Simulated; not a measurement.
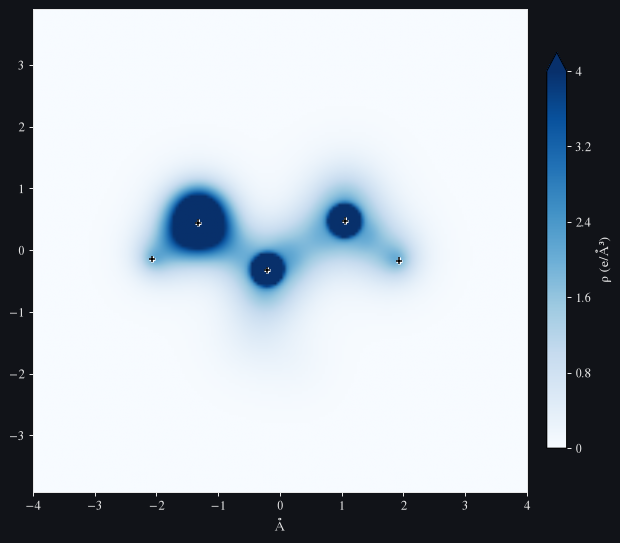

The electron density on a plane through atoms (crosses mark nuclei in the plane).

Level of theory: isolated molecule in a Gaussian basis; Kohn-Sham density functional theory, functional PBE0.

Candidates:
A. C$_{2}$FLiS
B. GaHOS
C. C$_{2}$H$_{5}$O$_{2}$ (doublet)

Which candidate gave the map?

Answer. Candidate C: C$_{2}$H$_{5}$O$_{2}$ on the plane of atoms C1, C2 and O4, which holds C, O and H. C–O (1.36 Å): ρ is about 2.4 e/Å³ halfway, with its minimum of 2 e/Å³ about 0.5 Å from C. C–C (1.49 Å): the density is about 1.8 e/Å³ at the midpoint.

Run times: 3 timed runs behind this (inputs of 4 to 9 atoms) needed 3 to 7.5 s of wall time each, on 1 to 2 threads of Arm Neoverse V1. The hosts were shared, and the program was a development build.
